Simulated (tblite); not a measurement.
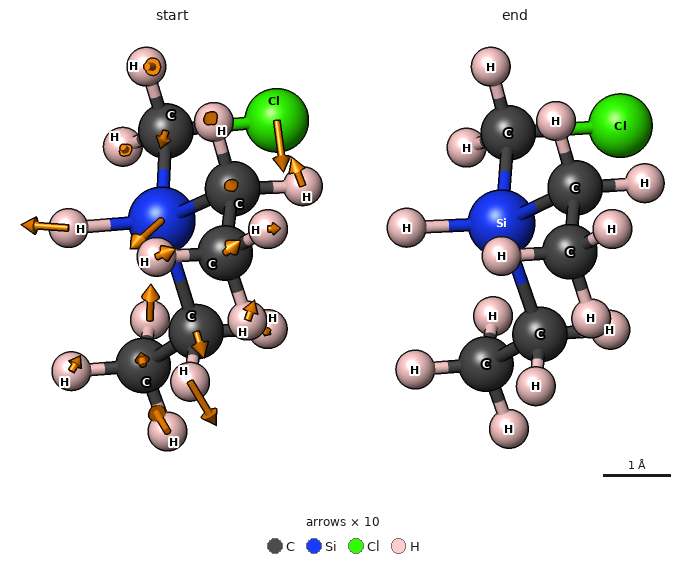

The structure of C$_{5}$H$_{13}$ClSi before (left) and after (right) a relaxation, at one scale. The orange arrows give the displacements, 10 times their true length.

Style: ball-and-stick. Shown from a free direction.

Level of theory: GFN2-xTB geometry optimisation, gas phase in tblite 0.8.0. 

### Describe what moved and what it gained.

The Si atom moves most after the best rigid fit: 0.089 Å. By element the largest moves are Si 0.089 Å, H 0.084 Å, Cl 0.082 Å, C 0.044 Å. Near-neighbour distances that change, for instance: C–Si 1.857 → 1.919 Å, C–Si 1.870 → 1.906 Å, C–H 1.109 → 1.089 Å, C–C 1.517 → 1.526 Å. Among the angles between lasting bonds that change: C–Si–H 106.7° → 111.2°, C–Si–C 112.2° → 109.0°, C–Si–H 108.1° → 110.9°. Over 45 geometry steps the energy falls by 0.106 eV. Cost: 0.38 s on 1 thread of Arm Neoverse V1, on a shared host.
